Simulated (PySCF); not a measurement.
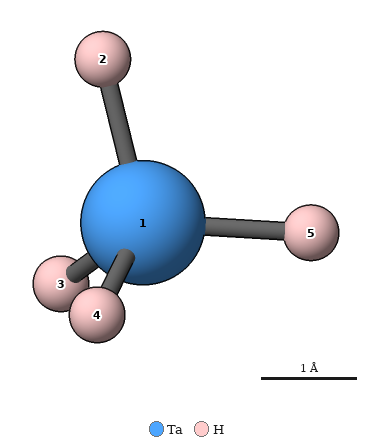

Figure 1. The structure as given in the input (ball-and-stick view, seen at a tilt; atoms are numbered from 1 in the order of the input). Sticks mark near contacts. Bond lengths as drawn: H–Ta 1.78 Å.

# TaH4: single-point calculation

TaH4 (Ta(H)4), multiplicity 2, computed with UKS PBE, Ta def2-SVP with ECP60, H def2-SVP; non-relativistic Hamiltonian with a scalar-relativistic core potential; density fitting (PySCF 2.14.0).

Some settings of this run were made unusual or wrong on purpose.

### Log
```
init E= -51.5875344161137
  HOMO = 0.138047173508  LUMO = 0.141460911334  gap/eV = 0.09289
cycle= 1 E= -35.5375268399221  delta_E= 16.1  |g|= 3.46  |ddm|= 18.2
cycle= 2 E= -51.8065647851328  delta_E= -16.3  |g|= 2.35  |ddm|= 18.2
  HOMO = -0.314464508142  LUMO = -0.281611316712  gap/eV = 0.89398
cycle= 3 E= -59.2291458879453  delta_E= -7.42  |g|= 0.283  |ddm|= 4.94
  HOMO = -0.123473847571  LUMO = -0.10664051642  gap/eV = 0.45806
cycle= 4 E= -59.2784832349675  delta_E= -0.0493  |g|= 0.0954  |ddm|= 0.632
  HOMO = -0.156793863984  LUMO = -0.13518586378  gap/eV = 0.58798
cycle= 5 E= -59.2863051561862  delta_E= -0.00782  |g|= 0.0201  |ddm|= 0.141
  HOMO = -0.158806355506  LUMO = -0.137160113123  gap/eV = 0.58902
cycle= 6 E= -59.2865604232509  delta_E= -0.000255  |g|= 0.00316  |ddm|= 0.0269
  HOMO = -0.15958049787  LUMO = -0.137657620819  gap/eV = 0.59655
cycle= 7 E= -59.2865683307839  delta_E= -7.91e-06  |g|= 0.000697  |ddm|= 0.00566
  HOMO = -0.159561676386  LUMO = -0.137626108007  gap/eV = 0.59690
cycle= 8 E= -59.2865688293128  delta_E= -4.99e-07  |g|= 9.02e-05  |ddm|= 0.00125
  HOMO = -0.159565645478  LUMO = -0.137607527195  gap/eV = 0.59751
cycle= 9 E= -59.2865688557778  delta_E= -2.65e-08  |g|= 5.68e-05  |ddm|= 0.000589
  HOMO = -0.159558685262  LUMO = -0.137595443432  gap/eV = 0.59765
cycle= 10 E= -59.2865688582215  delta_E= -2.44e-09  |g|= 2.92e-06  |ddm|= 7.76e-05
  HOMO = -0.159557199295  LUMO = -0.13759434927  gap/eV = 0.59764
```

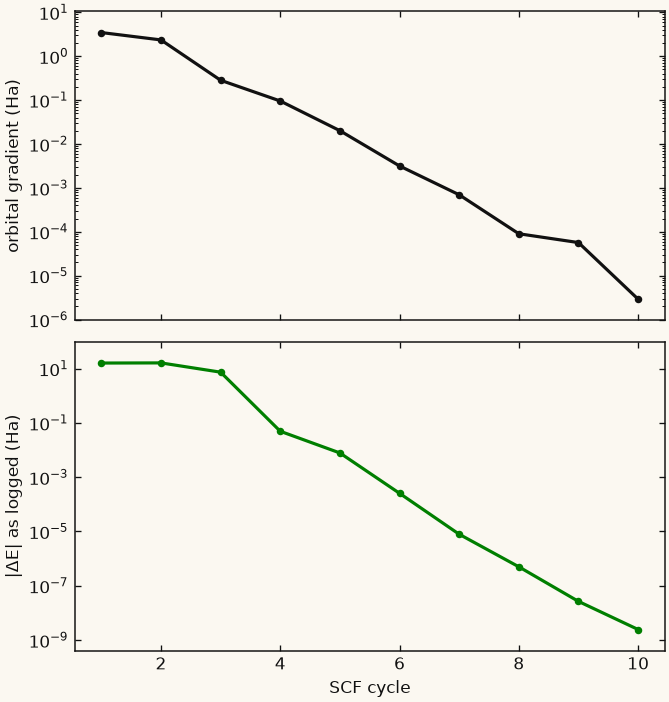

Figure 2. Convergence of the self-consistent field: orbital gradient and size of the energy change against the SCF cycle. The residual falls at every step.

```
Extra cycle  E= -59.2865688582003  delta_E= 2.11e-11  |g|= 6.11e-06  |ddm|= 1.19e-05
converged SCF energy = -59.2865688582003  <S^2> = 0.7541331  2S+1 = 2.0041288
```

The run was set up as follows.

### The input
```python
mol = gto.M(atom='''
Ta    -0.00000    -0.00000    -0.00000
H      1.48601    -0.00000     0.97582
H      0.00000     1.48601    -0.97582
H     -1.48601     0.00000     0.97582
H     -0.00000    -1.48601    -0.97582''',
    basis={'Ta': 'def2-SVP', 'H': 'def2-SVP'},
    ecp={'Ta': 'def2-SVP'},
    charge=0, spin=1)
mf = dft.UKS(mol, xc='PBE')
mf.grids.atom_grid = (50, 194)  # f atoms: at least (60, 302), unpruned
mf = mf.density_fit()  # Ta def2-universal-JKFIT, H def2-universal-JKFIT
mf.conv_tol = 1e-08; mf.max_cycle = 94
mf.kernel(dm0)
```

The script is an equivalent of the set-up of the self-consistent field. The run itself was carried out by a driver, which started from the orbitals of the step before it where there was one and computed the further properties.

Run as:
```bash
OMP_NUM_THREADS=2 python <driver script>
```

### What the run reported

| quantity | value |
| --- | --- |
| outcome | converged |
| total energy | −59.286569 hartree |
| ⟨S²⟩ | 0.754 |
| largest force (length of the vector) | 0.005 eV/Å |
| dipole moment | 0.00 D |
| hardware | 2 threads of Arm Neoverse V1, 24 GiB of memory available, shared host |
| wall time | 1.3 s (CPU time 2.6 s) |
| peak memory | 1.3 GiB |

### Diagnosis

Some settings of this run were drawn to be unusual or wrong (changed: guess = 1e). It converged; results that depend on the unusual settings are not reference values.
